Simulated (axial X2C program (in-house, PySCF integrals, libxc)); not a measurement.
## Run report: BhF, relativistic diatomic calculation

BhF, single determinant with Ω = 2. Level asked for: PBE0, two-component X2C with atomic mean-field Coulomb and Gaunt terms, Bh dyall-cv3z, F dyall-av3z (cores contracted) (axial X2C program (in-house, PySCF integrals, libxc)).

### Input
```
{"zs": [107, 9], "q": 0, "bas": ["dyall-cv3z", "dyall-av3z"], "levels": ["PBE0", "HF", "TPSS"], "cc": true, "r0": 2.05, "thr": -1.0, "nmax": 90, "npts": 10, "nst": 2, "ntry": 6}
```

The line is the task of a batch: nuclear charges, charge, bases, the levels to run, a first guess of the distance and further settings. This report covers PBE0 with spin-orbit coupling. The log is that of the reference distance 1.893 Å.

The run was one of a batch that the task file lists, launched with:
```bash
python <driver script> task.json out
```

### Log
```
two-component X2C + atomic mean field  PBE0
basis functions 275  fitting functions 1215  grid points 5075
iter        total energy     max residual
   1     -41805.803832785     5.12e+01
   2     -41807.816512496     4.83e+01
   3     -41809.982361580     3.06e+01
   4     -41810.424638342     1.56e+01
   5     -41810.868996015     5.00e+00
   6     -41811.026831601     3.81e+00
   7     -41811.187055509     2.27e+00
   8     -41811.213443395     2.63e+00
   9     -41811.228389420     1.03e+00
  10     -41811.231035402     7.52e-01
  11     -41811.233903095     3.11e-01
  12     -41811.234335301     1.74e-01
  13     -41811.234925835     6.51e-02
  14     -41811.235107905     6.70e-02
  15     -41811.235211416     4.59e-02
  16     -41811.235228237     2.93e-02
  17     -41811.235235514     1.48e-02
  18     -41811.235236687     9.82e-03
  19     -41811.235237624     1.74e-03
  20     -41811.235237894     3.17e-03
  21     -41811.235238057     1.29e-03
  22     -41811.235238095     8.38e-04
  23     -41811.235238114     7.05e-04
  24     -41811.235238125     4.90e-04
  25     -41811.235238130     3.00e-04
  26     -41811.235238132     1.02e-04
  27     -41811.235238133     1.59e-04
  28     -41811.235238133     1.41e-04
  29     -41811.235238134     4.46e-05
  30     -41811.235238134     2.79e-05
  31     -41811.235238134     2.18e-05
  32     -41811.235238134     1.65e-05
converged
one-electron -56843.58471103  Coulomb 15481.93738252  exact exchange -163.14653138  xc functional -502.88435129  nuclear repulsion 269.20108511  atomic mean-field constant -52.75811207
```

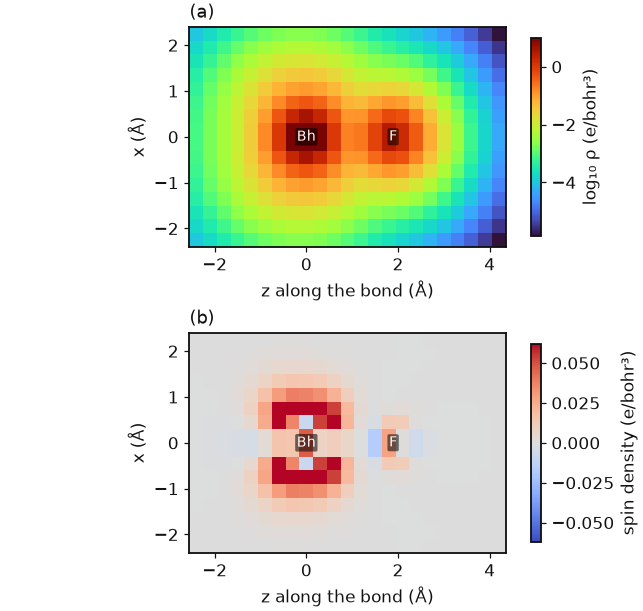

Figure 1. (a) electron density on a logarithmic scale; (b) spin density, in a plane that holds the axis, at 1.89 Å, on points 0.3 Å apart (one half computed, the other mirrored); the structure near the nuclei is finer than these points.

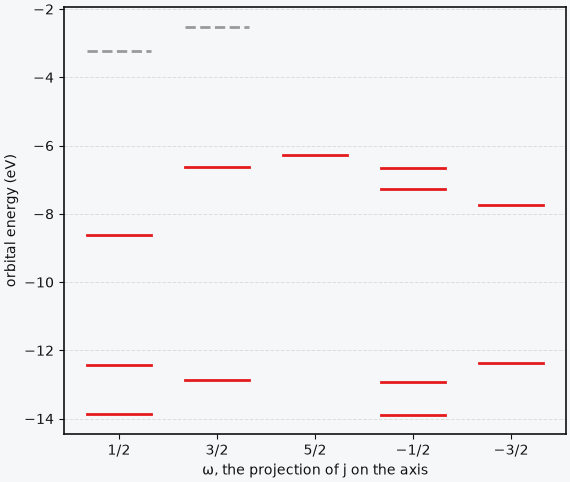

Figure 2. Orbital energies near the frontier at 1.89 Å, filled (solid) and empty (dashed). The highest filled spinor (5/2; 99 % Bh d) lies at −6.26 eV, the lowest empty one (1/2; 57 % Bh d, 28 % Bh p) at −3.22 eV.

### Outcome

| quantity | value |
| --- | --- |
| outcome | not converged in a step after the SCF shown |
| hardware | 1 thread of Arm Neoverse V1, 24 GiB of memory available, shared host |
| wall time | 24 s |
| peak memory | 0.92 GiB |

### Diagnosis

The SCF whose log is shown converged, but a later step did not. The run therefore gave no full result.
